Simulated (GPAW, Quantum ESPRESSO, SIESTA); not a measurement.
## diamond Ge: electronic free energy of the static lattice less the lowest against volume, fitted and tested on a withheld row

System: diamond Ge, 2 Ge in the cell, space group Fd-3m.

Method: Kohn-Sham DFT, PBE, GBRV 1.5 ultrasoft pseudopotentials, plane waves (Quantum ESPRESSO 7.5). Settings shared by all rows: setting pp gbrv-pbe-1.5, setting xc PBE, setting ecut 45, setting ecutrho 270, setting stress on, setting alpha 0.7, setting mix plain, setting width 0.01, setting sym 1, setting ε 1.00e-8, setting k (7, 7, 7), 7×7×7 k-mesh.

Each row is one run; the cell is scaled evenly and the fractional positions agree within 0.0002.

Results; the value marked ? is withheld (times on 2 MPI ranks of Arm Neoverse V2, shared host):

```
volume (Å³/atom)  electronic free energy of the static lattice less the lowest (meV/atom)   time
          21.977                                                                    32.46  3.3 s
          22.455                                                                        ?  4.5 s
          22.932                                                                     7.61  4.5 s
           23.41                                                                     1.82  4.7 s
          23.888                                                                     0.00  4.9 s
          24.366                                                                     1.76  5.2 s
          24.843                                                                     6.50  5.2 s
          25.321                                                                    14.01  5.3 s
          25.799                                                                    24.10  5.3 s
```

**Question.** Fit the rows given and predict the electronic free energy of the static lattice less the lowest at volume = 22.455 Å³/atom.

**Law.** Energy against volume follows the Birch–Murnaghan form, which is a polynomial in the Eulerian strain: third order, a cubic in t = (V/23.888)^(−2/3) − 1. In symbols, E = c0 + c1 t + c2 t² + c3 t³, with electronic free energy of the static lattice less the lowest in meV/atom.

**Fit.** Least squares on 8 rows gives c0 = 0.047991, c1 = 0.77182, c2 = 9759.95 and c3 = 2605.24.

```
volume (Å³/atom)          t  computed     fit  computed − fit
          21.977    0.05716     32.46  32.468          -0.008
          22.932   0.027603      7.61   7.560           0.050
           23.41   0.013567      1.82   1.861          -0.041
          23.888          0      0.00   0.048          -0.048
          24.366  -0.013121      1.76   1.712           0.048
          24.843  -0.025795      6.50   6.477           0.023
          25.321  -0.038094     14.01  14.038          -0.028
          25.799  -0.050012     24.10  24.095           0.005
```

The slope vanishes at t = -3.95e-5, so the minimum lies at V = 23.888 × (1 + t)^(−3/2) = 23.89 Å³/atom. There B = V d²E/dV² = (4/9)(1 + t)² (d²E/dt²) / V = 58.2 GPa.

**Prediction.** At volume = 22.455 Å³/atom, t = 0.042104, so the law predicts 17.577 meV/atom. The computed value is 17.64 meV/atom, 0.063 above the prediction. The row lies between fitted rows, so this is an interpolation. The miss is 1.8 times the rms residual of the fit, 0.036.

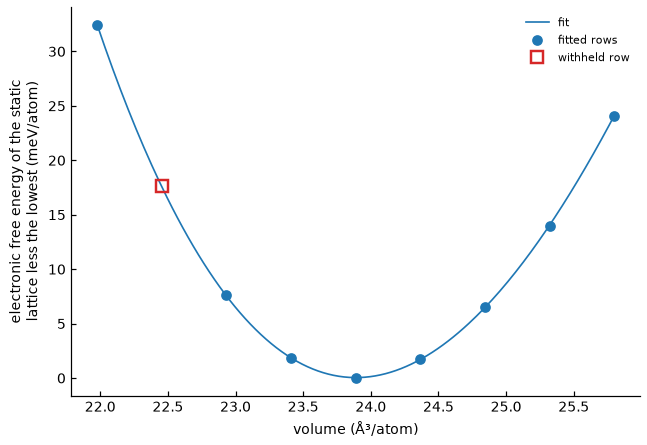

The rows, the fitted law and the withheld row.

[Logs are printed without paths, hosts, clocks, repeated set-up lines and the standing remarks that a program may print on its own settings, such as how far it seeks lower states.]

[Hosts, paths, dates, database ids (printed as entryN), source tags and the programs' standing remarks are cut or masked in the printed files.]
